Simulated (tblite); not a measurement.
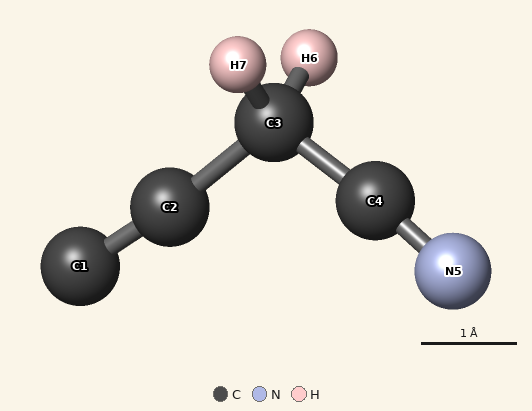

**Figure 1.** The structure as given in the input (ball-and-stick view, seen at a tilt; atoms are numbered from 1 in the order of the input).

# Polarizability calculation of C4H2N (charge −1)

System: C4H2N, charge −1, SMILES [C-]#CCC#N.
Method: GFN1-xTB, R-SCC (tblite 0.8.0).

The geometry comes from this level: GFN2-xTB.

The input (run.py):
```python
"""GFN1-xTB finite-field polarizability"""
import json
import numpy as np
from tblite.interface import Calculator
from tblite.library import ffi
from tblite.interface import symbols_to_numbers

symbols = list(map(str, np.loadtxt("start.xyz", skiprows=2, usecols=0, dtype=str, ndmin=1)))
numbers = np.array(symbols_to_numbers(symbols))
positions = np.loadtxt("start.xyz", skiprows=2, usecols=(1, 2, 3), ndmin=2) / 0.52917721

def dipole(field):
    tb = Calculator("GFN1-xTB", numbers, positions, charge=-1, uhf=0)
    tb.set("verbosity", 0)
    tb.set("accuracy", 0.01)
    tb.add("electric-field", ffi.new("double[3]", list(field)))
    return tb.singlepoint()

F = 0.001  # field step, atomic units
wfn = dipole([0.0, 0.0, 0.0])
alpha = np.array([(dipole(F * v).get('dipole') - dipole(-F * v).get('dipole')) / (2 * F) for v in np.eye(3)])
print(f"E = {wfn.get('energy'):.8f} Eh")
print("polarizability tensor (bohr^3)")
for row in alpha:
    print("".join(f"{v:12.4f}" for v in row))
w = np.linalg.eigvalsh((alpha + alpha.T) / 2)
print("principal values", np.round(w, 3), " isotropic %.3f" % w.mean())
out = {k: np.asarray(wfn.get(k)).tolist() for k in ("energy", "gradient", "charges", "dipole", "orbital-energies", "orbital-occupations")}
out.update(symbols=symbols, positions=(positions * 0.529177210903).tolist(), alpha=alpha.tolist())
json.dump(out, open("results.json", "w"))
```

File start.xyz:
```
7

C     -0.704680    -2.234960     0.729680
C     -0.483630    -1.089880     0.365490
C     -0.350190     0.349540    -0.083890
C      1.030260     0.642140    -0.265690
N      2.170930     0.792470    -0.387570
H     -0.889710     0.509330    -1.033960
H     -0.772980     1.031360     0.675950
```

Launched with:
```bash
python run.py
```

Output:
```
E = -12.76795983 Eh
polarizability tensor (bohr^3)
     40.3994     18.2811     -7.1961
     18.2851     57.0976    -13.6529
     -7.1956    -13.6500     21.0063
principal values [16.359 28.778 73.366]  isotropic 39.501
```

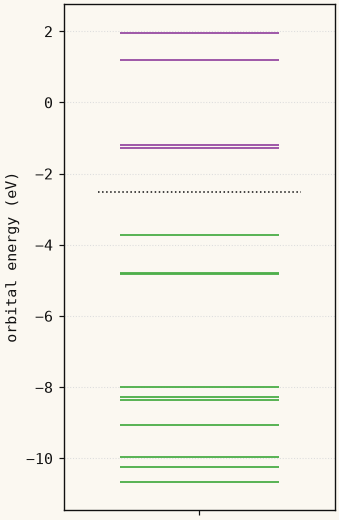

**Figure 2.** Orbital energies near the frontier; the dotted line parts filled from empty levels, and levels within 0.02 eV of each other stand side by side. Highest filled −3.73 eV, lowest empty −1.28 eV, 2.45 eV apart.

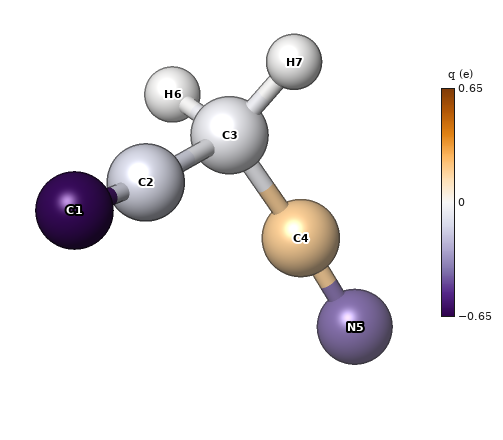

**Figure 3.** Mulliken charges, as the colour of each atom (ball-and-stick view, seen at a tilt; atoms are numbered from 1 in the order of the input). By element: C −0.62 to +0.21, N −0.44 and H 0.00 e.

Results in brief:

| quantity | value |
| --- | --- |
| outcome | converged |
| total energy | −12.767960 hartree |
| basis functions | 24 |
| largest force | 1.142 eV/Å |
| HOMO | −3.73 eV |
| LUMO | −1.28 eV |
| hardware | 1 thread of Intel Xeon @ 2.70GHz, 189 GiB of memory available, shared host |
| peak memory | 0.067 GiB |

Time and hardware: the tblite run behind this (7 atoms in its input) took 0.2 s of wall time on one thread of Intel Xeon at 2.7 GHz. The machine was shared with other jobs, which can slow a run.
